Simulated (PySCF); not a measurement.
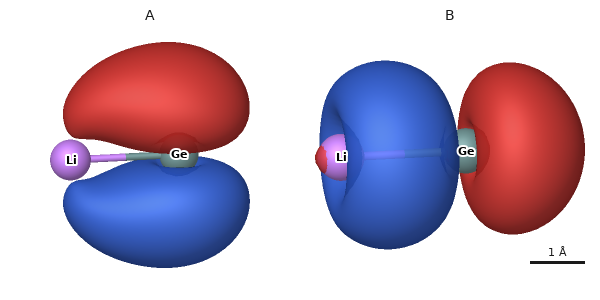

Figure 1: LiGe (quartet). Two frontier α-spin orbitals, each drawn at the value that holds 80 % of its norm (red and blue are the two phases), in no order; of a degenerate pair one member is drawn.

All numbers below come from PBE0/aug-cc-pVDZ(-PP), non-relativistic Hamiltonian with scalar-relativistic core potentials where named, at a bond length of 2.420 Å in PySCF.

Q: Label each orbital by symmetry, say whether it is occupied, and order them by energy.

A: Orbital B: σ, occupied in this spin, −5.34 eV; mainly on Ge (60 %).
Orbital A: π, occupied in this spin, −4.52 eV; mainly on Ge (85 %).
